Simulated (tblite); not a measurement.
C5H10ClSi: geometry relaxation (part 1 of 4)

The run: geometry relaxation of C5H10ClSi, multiplicity 2. Method and program: GFN2-xTB geometry optimisation, gas phase (tblite 0.8.0).

It belongs to a series of runs on one base structure; here: H added to sp2 C.

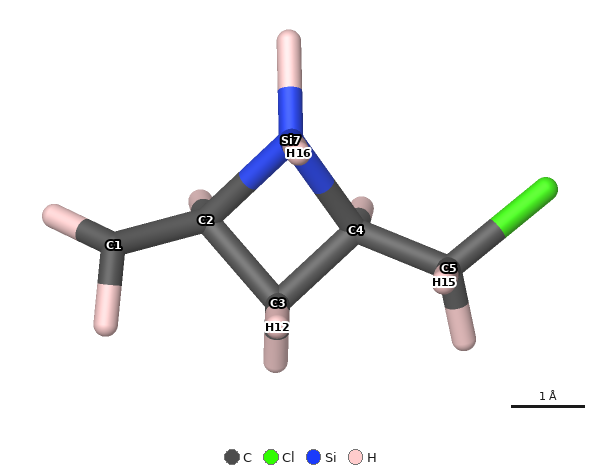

The structure as given in the input (stick view, seen at a tilt; atoms are numbered from 1 in the order of the input). Bond lengths as drawn: C–C 1.50 to 1.53 Å, C–Cl 1.77 Å, C–H 1.07 to 1.13 Å, C–Si 1.85 Å and H–Si 1.45 to 1.47 Å.

## Input file
```
{"job": {"kind": "relax", "xc": "GFN2-xTB", "basis": "xTB"}, "charge": 0, "multiplicity": 2}
C     -2.511400     0.066800     0.184200
C     -1.220700     0.214000    -0.556400
C     -0.263600    -0.890700    -0.092800
C      0.849500    -0.019800    -0.648700
C      2.126500    -0.444600     0.065800
Cl     3.499300     0.506300    -0.512800
Si    -0.005900     1.451600     0.087600
H     -3.319800     0.334800    -0.558100
H     -2.655100    -1.018200     0.383800
H     -1.288400     0.239500    -1.637400
H     -0.317700    -1.834500    -0.652000
H     -0.279600    -0.985700     1.014200
H      0.938600     0.050800    -1.712600
H      2.300000    -1.510500    -0.200300
H      2.045200    -0.399300     1.166700
H      0.090600     1.576400     1.553600
H      0.005500     2.675200    -0.686400
```

The first line tells a small driver script what to run in tblite; the rest is the geometry in Å.

Hardware: 1 CPU thread, shared host.

Command:
```bash
OMP_NUM_THREADS=1 python <driver script> task.json out
```

## Output
```
step      E/eV     max force
  0    -596.38044    4.130
  1    -596.99814    2.293
  2    -597.26604    1.584
  3    -597.52034    1.324
  4    -597.69372    0.757
  5    -597.75939    0.641
  6    -597.83754    0.672
  7    -597.89403    0.641
  8    -597.92869    0.505
  9    -597.94890    0.384
 10    -597.96263    0.318
 11    -597.97215    0.210
 12    -597.98031    0.249
 13    -597.99053    0.253
 14    -598.00462    0.263
 15    -598.01980    0.318
 16    -598.03176    0.308
 17    -598.04090    0.289
 18    -598.04962    0.246
 19    -598.05981    0.246
 20    -598.07047    0.209
 21    -598.07847    0.192
 22    -598.08412    0.213
 23    -598.08903    0.177
 24    -598.09776    0.179
 25    -598.10309    0.146
 26    -598.10607    0.129
 27    -598.10805    0.131
 28    -598.11054    0.132
 29    -598.11338    0.172
 30    -598.11616    0.144
 31    -598.11838    0.166
 32    -598.12059    0.165
 33    -598.12340    0.165
 34    -598.12698    0.199
 35    -598.13085    0.200
 36    -598.13426    0.121
 37    -598.13693    0.120
 38    -598.13949    0.166
 39    -598.14248    0.166
 40    -598.14559    0.186
 41    -598.14786    0.107
 42    -598.14955    0.116
 43    -598.15085    0.115
 44    -598.15232    0.119
 45    -598.15391    0.123
 46    -598.15545    0.086
 47    -598.15686    0.099
 48    -598.15817    0.089
 49    -598.15935    0.102
 50    -598.16034    0.091
 51    -598.16116    0.077
 52    -598.16204    0.079
 53    -598.16320    0.100
 54    -598.16466    0.107
 55    -598.16608    0.084
 56    -598.16735    0.090
 57    -598.16863    0.111
 58    -598.17024    0.111
 59    -598.17198    0.120
 60    -598.17350    0.092
 61    -598.17465    0.086
 62    -598.17590    0.106
 63    -598.17714    0.077
 64    -598.17805    0.073
 65    -598.17855    0.055
 66    -598.17891    0.054
 67    -598.17933    0.058
 68    -598.17984    0.065
 69    -598.18017    0.040
 70    -598.18031    0.026
 71    -598.18040    0.024
 72    -598.18048    0.021
 73    -598.18055    0.017
 74    -598.18059    0.012
 75    -598.18061    0.011
 76    -598.18062    0.010
 77    -598.18064    0.009
```

## Trajectory as extended XYZ (Å, eV, eV/Å), 48 of the 78 frames kept, from step=0 to step=77
```
17
Properties=species:S:1:pos:R:3:forces:R:3 step=0 energy=-596.38044
C    -2.5114    0.0668    0.1842   -1.0110  -1.3060  -3.4520
C    -1.2207    0.2140   -0.5564   -3.1960  -1.6850   2.0010
C    -0.2636   -0.8907   -0.0928    0.0270   0.2860  -1.8240
C     0.8495   -0.0198   -0.6487    3.0240  -0.5520   2.6150
C     2.1265   -0.4446    0.0658    0.2080  -1.0320  -0.7250
Cl    3.4993    0.5063   -0.5128    0.2640   0.0820   0.1920
Si   -0.0059    1.4516    0.0876    0.3540   2.4540   0.4620
H    -3.3198    0.3348   -0.5581    0.2290   0.4000   1.4530
H    -2.6551   -1.0182    0.3838   -0.0620   0.9840   0.8450
H    -1.2884    0.2395   -1.6374   -0.2980   0.1420  -0.0680
H    -0.3177   -1.8345   -0.6520   -0.3550  -0.0380   0.6350
H    -0.2796   -0.9857    1.0142    0.1890  -0.2180  -0.9810
H     0.9386    0.0508   -1.7126    0.1470  -0.5200  -0.4020
H     2.3000   -1.5105   -0.2003    0.3240   0.4190   0.1590
H     2.0452   -0.3993    1.1667    0.1060   0.3040  -0.5520
H     0.0906    1.5764    1.5536   -0.0420  -0.0500  -0.3950
H     0.0055    2.6752   -0.6864    0.0930   0.3290   0.0390
17
Properties=species:S:1:pos:R:3:forces:R:3 step=2 energy=-597.26604
C    -2.5529    0.0162    0.0920   -0.2330  -0.8170  -0.4730
C    -1.2838    0.1720   -0.5169    0.3050   0.0370  -0.3930
C    -0.2612   -0.8762   -0.1348    0.1890   0.0410  -0.0780
C     0.9134   -0.0199   -0.5910   -0.2270   0.4040  -0.0750
C     2.1494   -0.4757    0.0582    0.6610   0.0290   0.1850
Cl    3.5100    0.5087   -0.5060    0.3640   0.0160   0.1420
Si    0.0012    1.5052    0.0940   -0.0830  -0.0380  -0.2360
H    -3.3291    0.3543   -0.5210   -1.3820   0.7530  -0.1750
H    -2.6626   -0.9912    0.4165   -0.5510  -0.3110   0.9420
H    -1.2987    0.2469   -1.6277   -0.1820   0.2780   0.4790
H    -0.3301   -1.8406   -0.6352   -0.1810  -0.1120   0.1160
H    -0.2729   -0.9946    0.9733    0.1410  -0.2220  -0.7860
H     0.9457    0.0321   -1.7057    0.2960  -0.3190   0.7920
H     2.3152   -1.5067   -0.1975    0.5290  -0.5680  -0.1010
H     2.0512   -0.3902    1.1460    0.2950   0.0730  -0.1200
H     0.0893    1.5765    1.5443   -0.0190   0.0940  -0.0050
H     0.0089    2.6951   -0.6899    0.0800   0.6630  -0.2120
17
Properties=species:S:1:pos:R:3:forces:R:3 step=3 energy=-597.52034
C    -2.5793   -0.0298    0.0394   -0.2200  -0.2060  -0.2580
C    -1.2998    0.1551   -0.5123    0.5470   0.3650  -0.5820
C    -0.2550   -0.8678   -0.1541    0.1580  -0.2180   0.1030
C     0.9326   -0.0070   -0.5698   -0.5010   0.0560  -0.3890
C     2.1795   -0.4890    0.0616    0.1640   0.2990  -0.0780
Cl    3.5249    0.5102   -0.4991    0.4400   0.0030   0.1020
Si    0.0017    1.5257    0.0897   -0.1240  -0.2320  -0.2960
H    -3.3721    0.3840   -0.5098   -1.0600   0.4640  -0.0780
H    -2.6814   -0.9876    0.4572   -0.6840  -0.6460   0.9320
H    -1.3084    0.2580   -1.6090   -0.0980   0.3390   0.1010
H    -0.3407   -1.8469   -0.6249   -0.0240  -0.0110  -0.1360
H    -0.2659   -1.0048    0.9325    0.1070  -0.2000  -0.1080
H     0.9571    0.0148   -1.6791    0.3660  -0.1040   0.5400
H     2.3369   -1.5212   -0.1992    0.4810  -0.4590  -0.0890
H     2.0621   -0.3842    1.1329    0.3980  -0.0370   0.3250
H     0.0883    1.5793    1.5402   -0.0200   0.1340   0.0220
H     0.0127    2.7231   -0.6977    0.0710   0.4520  -0.1100
17
Properties=species:S:1:pos:R:3:forces:R:3 step=5 energy=-597.75939
C    -2.6309   -0.1065   -0.0509   -0.1380  -0.1000  -0.0280
C    -1.3150    0.1436   -0.5198   -0.1740   0.1190  -0.1070
C    -0.2442   -0.8670   -0.1799   -0.2150  -0.1990   0.2080
C     0.9469    0.0033   -0.5507   -0.2130  -0.2920  -0.1670
C     2.2182   -0.4981    0.0595   -0.2570   0.1500   0.0400
Cl    3.5656    0.5121   -0.4856    0.3010  -0.0690   0.0550
Si   -0.0016    1.5499    0.0729   -0.0950  -0.2020  -0.1680
H    -3.4588    0.4347   -0.4845    0.0260  -0.2830   0.3460
H    -2.7368   -0.9935    0.5466   -0.5360   0.2790   0.2150
H    -1.3243    0.2900   -1.5922    0.0280   0.3400  -0.4760
H    -0.3536   -1.8553   -0.6218    0.1510   0.0230  -0.4560
H    -0.2523   -1.0278    0.8861    0.0210  -0.1430   0.5780
H     0.9901   -0.0098   -1.6329    0.3470   0.1410  -0.3450
H     2.3858   -1.5494   -0.2031    0.2600   0.2320   0.0320
H     2.0972   -0.3793    1.1315    0.4640  -0.1770   0.2890
H     0.0857    1.5897    1.5331   -0.0270   0.1680  -0.1230
H     0.0211    2.7754   -0.7097    0.0560   0.0120   0.1050
17
Properties=species:S:1:pos:R:3:forces:R:3 step=7 energy=-597.89403
C    -2.6643   -0.1548   -0.0920   -0.0200   0.2530   0.0280
C    -1.3345    0.1453   -0.5352   -0.4400  -0.4620   0.0580
C    -0.2557   -0.8814   -0.1765   -0.2190   0.0670  -0.0460
C     0.9368   -0.0116   -0.5556    0.2830  -0.0730   0.1570
C     2.2217   -0.4913    0.0639    0.1020  -0.1080   0.1830
Cl    3.6076    0.5067   -0.4740   -0.1000  -0.1340   0.0740
Si   -0.0114    1.5450    0.0512   -0.0570   0.0450   0.0240
H    -3.5044    0.4393   -0.4481    0.3000  -0.4030   0.2850
H    -2.8063   -0.9721    0.6061   -0.1710   0.4750  -0.1250
H    -1.3304    0.3316   -1.6164   -0.0070   0.0310   0.0010
H    -0.3487   -1.8571   -0.6552    0.0680   0.0760  -0.2120
H    -0.2446   -1.0506    0.9035   -0.1100  -0.0600  -0.0360
H     1.0336   -0.0121   -1.6343    0.1180   0.0300  -0.3180
H     2.4306   -1.5450   -0.2026    0.0310   0.4740   0.0760
H     2.1510   -0.3907    1.1517    0.2260  -0.1060  -0.0810
H     0.0821    1.6086    1.5189   -0.0360   0.1370  -0.2560
H     0.0298    2.8020   -0.7071    0.0320  -0.2450   0.1880
17
Properties=species:S:1:pos:R:3:forces:R:3 step=8 energy=-597.92869
C    -2.6707   -0.1595   -0.0956    0.0180   0.1880   0.0800
C    -1.3462    0.1387   -0.5412   -0.2490  -0.4390   0.0220
C    -0.2643   -0.8857   -0.1737   -0.0280   0.0810  -0.1860
C     0.9358   -0.0184   -0.5580    0.2510   0.0570   0.1360
C     2.2224   -0.4891    0.0694    0.1640  -0.0420   0.1220
Cl    3.6169    0.5019   -0.4694   -0.1500  -0.0900   0.0640
Si   -0.0161    1.5407    0.0451   -0.0120   0.0370   0.0410
H    -3.5099    0.4297   -0.4337    0.1030  -0.1870   0.1180
H    -2.8300   -0.9563    0.6176   -0.0510   0.3560  -0.0650
H    -1.3313    0.3439   -1.6249   -0.0490  -0.0840   0.1760
H    -0.3445   -1.8551   -0.6713    0.0170   0.0830  -0.0780
H    -0.2455   -1.0579    0.9121   -0.1530  -0.0410  -0.2800
H     1.0485   -0.0103   -1.6430    0.0340  -0.0380  -0.0500
H     2.4431   -1.5327   -0.2009    0.0090   0.2720   0.0370
H     2.1716   -0.3973    1.1580    0.1090  -0.0500  -0.0750
H     0.0803    1.6173    1.5095   -0.0380   0.1170  -0.2100
H     0.0328    2.8021   -0.7015    0.0230  -0.2220   0.1460
17
Properties=species:S:1:pos:R:3:forces:R:3 step=10 energy=-597.96263
C    -2.6795   -0.1623   -0.0989    0.0020   0.0480   0.1590
C    -1.3655    0.1136   -0.5480    0.1060  -0.0690  -0.0580
C    -0.2695   -0.8871   -0.1827    0.1640  -0.0260  -0.1570
C     0.9445   -0.0201   -0.5542   -0.0440   0.0990  -0.0230
C     2.2323   -0.4865    0.0789    0.0220   0.1010   0.0050
Cl    3.6221    0.4946   -0.4615   -0.0240   0.0660   0.0020
Si   -0.0204    1.5379    0.0395    0.0450  -0.1080  -0.0040
H    -3.5197    0.4187   -0.4156   -0.0960   0.0870  -0.1030
H    -2.8579   -0.9263    0.6339    0.0360   0.1000   0.1370
H    -1.3367    0.3525   -1.6226   -0.0980  -0.1430   0.1190
H    -0.3406   -1.8502   -0.6901    0.0260  -0.0060  -0.0760
H    -0.2537   -1.0686    0.9015   -0.1480  -0.0460  -0.2780
H     1.0663   -0.0126   -1.6465    0.0070  -0.0390   0.1920
H     2.4593   -1.5149   -0.1988    0.0180  -0.0970  -0.0350
H     2.1980   -0.4051    1.1629    0.0000   0.0050   0.1030
H     0.0765    1.6323    1.4916   -0.0330   0.0970  -0.0010
H     0.0373    2.7962   -0.6910    0.0170  -0.0680   0.0150
17
Properties=species:S:1:pos:R:3:forces:R:3 step=11 energy=-597.97215
C    -2.6835   -0.1630   -0.0989    0.0110   0.0420   0.1510
C    -1.3708    0.1019   -0.5504    0.1360   0.0810  -0.0350
C    -0.2669   -0.8874   -0.1909    0.1080  -0.0790  -0.0980
C     0.9484   -0.0177   -0.5514   -0.1000   0.0340  -0.0470
C     2.2373   -0.4844    0.0820   -0.0400   0.0630   0.0030
Cl    3.6231    0.4940   -0.4588    0.0390   0.1230  -0.0210
Si   -0.0204    1.5361    0.0380    0.0330  -0.1190  -0.0140
H    -3.5254    0.4180   -0.4114   -0.0670   0.1090  -0.1380
H    -2.8657   -0.9136    0.6434    0.0420   0.0220   0.2050
H    -1.3412    0.3514   -1.6178   -0.1040  -0.1220  -0.0110
H    -0.3393   -1.8490   -0.6971    0.0610  -0.0570  -0.1330
H    -0.2599   -1.0733    0.8890   -0.1120  -0.0660  -0.1480
H     1.0721   -0.0151   -1.6424    0.0240  -0.0040   0.1490
H     2.4652   -1.5114   -0.1989    0.0020  -0.1150  -0.0330
H     2.2062   -0.4071    1.1660   -0.0200   0.0140   0.1210
H     0.0745    1.6394    1.4855   -0.0300   0.0860   0.0810
H     0.0392    2.7930   -0.6873    0.0170  -0.0100  -0.0330
17
Properties=species:S:1:pos:R:3:forces:R:3 step=13 energy=-597.99053
C    -2.6885   -0.1574   -0.0879    0.0470   0.0660   0.0660
C    -1.3752    0.0857   -0.5546    0.0440   0.2170   0.0340
C    -0.2594   -0.8934   -0.2113   -0.1250  -0.1170   0.0100
C     0.9521   -0.0142   -0.5474   -0.0060  -0.1410   0.0440
C     2.2429   -0.4790    0.0893   -0.0290  -0.0760   0.0370
Cl    3.6259    0.5008   -0.4552    0.0330   0.1340  -0.0110
Si   -0.0192    1.5266    0.0357   -0.0520   0.0120   0.0330
H    -3.5338    0.4199   -0.4118    0.0770   0.0510  -0.1110
H    -2.8759   -0.8869    0.6719    0.0540  -0.0200   0.2410
H    -1.3561    0.3412   -1.6135   -0.1040  -0.0600  -0.2130
H    -0.3313   -1.8509   -0.7210    0.1030  -0.1020  -0.2070
H    -0.2785   -1.0868    0.8604   -0.0070  -0.1350   0.0860
H     1.0842   -0.0182   -1.6308    0.0610   0.0610  -0.0600
H     2.4740   -1.5078   -0.2001   -0.0370   0.0040   0.0180
H     2.2195   -0.4101    1.1775   -0.0490   0.0250  -0.0030
H     0.0686    1.6581    1.4795   -0.0290   0.0460   0.1240
H     0.0438    2.7844   -0.6823    0.0170   0.0360  -0.0880
17
Properties=species:S:1:pos:R:3:forces:R:3 step=15 energy=-598.01980
C    -2.6870   -0.1341   -0.0517    0.0400   0.0350  -0.0900
C    -1.3747    0.0782   -0.5610   -0.1010   0.1330   0.0260
C    -0.2571   -0.9143   -0.2429   -0.2370  -0.0380   0.0800
C     0.9544   -0.0211   -0.5405    0.1110  -0.1910   0.1340
C     2.2468   -0.4732    0.1046    0.0820  -0.1530   0.0080
Cl    3.6279    0.5234   -0.4505   -0.1250   0.0240   0.0730
Si   -0.0220    1.5075    0.0363   -0.1350   0.1830   0.0910
H    -3.5340    0.4227   -0.4254    0.2340  -0.0680   0.0390
H    -2.8832   -0.8411    0.7334    0.1170   0.1140   0.0950
H    -1.3899    0.3145   -1.6246   -0.0840  -0.0010  -0.1680
H    -0.3076   -1.8607   -0.7809    0.0340   0.0080  -0.1280
H    -0.3129   -1.1208    0.8224    0.1210  -0.2490   0.1560
H     1.1074   -0.0157   -1.6184    0.0570   0.0830  -0.1490
H     2.4818   -1.4997   -0.2002   -0.0050   0.0800   0.0900
H     2.2347   -0.4138    1.1981   -0.0780   0.0420  -0.1800
H     0.0558    1.6936    1.4799   -0.0400  -0.0380   0.0360
H     0.0525    2.7666   -0.6801    0.0090   0.0350  -0.1150
17
Properties=species:S:1:pos:R:3:forces:R:3 step=16 energy=-598.03176
C    -2.6833   -0.1217   -0.0349    0.0400  -0.0020  -0.1370
C    -1.3735    0.0813   -0.5637   -0.1080   0.0060  -0.0050
C    -0.2609   -0.9245   -0.2529   -0.1390   0.0240   0.0600
C     0.9553   -0.0283   -0.5366    0.0650  -0.0810   0.0980
C     2.2487   -0.4733    0.1106    0.0680  -0.1020  -0.0310
Cl    3.6250    0.5342   -0.4476   -0.1680  -0.0210   0.0980
Si   -0.0261    1.5021    0.0389   -0.0950   0.1510   0.0520
H    -3.5275    0.4226   -0.4330    0.2010  -0.0780   0.0980
H    -2.8809   -0.8216    0.7594    0.1390   0.1820   0.0160
H    -1.4055    0.3019   -1.6337   -0.0590   0.0160  -0.0470
H    -0.2965   -1.8648   -0.8085   -0.0370   0.0930  -0.0430
H    -0.3246   -1.1401    0.8117    0.1380  -0.2630   0.0830
H     1.1169   -0.0119   -1.6163    0.0230   0.0620  -0.0550
H     2.4833   -1.4961   -0.1984    0.0500   0.0180   0.0920
H     2.2370   -0.4141    1.2033   -0.0730   0.0400  -0.1660
H     0.0497    1.7068    1.4825   -0.0500  -0.0650  -0.0060
H     0.0560    2.7594   -0.6826    0.0030   0.0210  -0.1060
```

Time and hardware: the GFN2-xTB geometry optimisation behind this (17 atoms in its input) took 0.65 s on one thread of Arm Neoverse V1, with a peak memory of 0.17 GiB. The machine was shared, so the time is rough.
